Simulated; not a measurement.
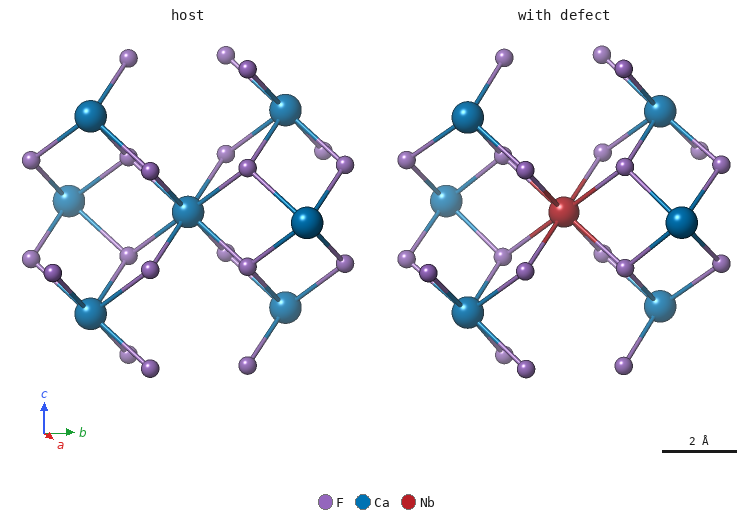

Left: perfect CaF2. Right: the same region with one point defect, after relaxing the atoms in a supercell of 96 sites. A ball-and-stick model of the atoms within 5.4 Å of one point, in a slice 4.2 Å thick across the line of sight, seen slightly off an axis.

The calculation used DFT, PBEsol, PAW, plane waves. Settings: plane-wave cutoff 420 eV; k-point mesh 1 × 1 × 1; mesh shifted by (0.25, 0.25, 0.25); no spin polarisation. Fermi-Dirac smearing of 0.01 eV. A uniform background neutralises the charged cell. The axes drawn are those of the host's conventional cell.

### Which defect is it?

A calcium atom is replaced by niobium.

The charge state of the cell is −1.

### How does the lattice respond?

In the host the Ca atom has 8 F at 2.35 Å; the Nb atom ends with 8 F at 2.41 Å. Of the host's atoms, a fluorine atom moves furthest from its site, by 0.06 Å.

Limits of the set-up: the cell is charged, on a uniform background, and energies carry no finite-size correction.

Time and hardware: the PBEsol relaxation behind this (96 atoms in its input) took 6.3 s of wall time on one NVIDIA GB200 GPU, with 8 threads of Arm Neoverse V2. The machine was shared with other jobs. The program was a development build.
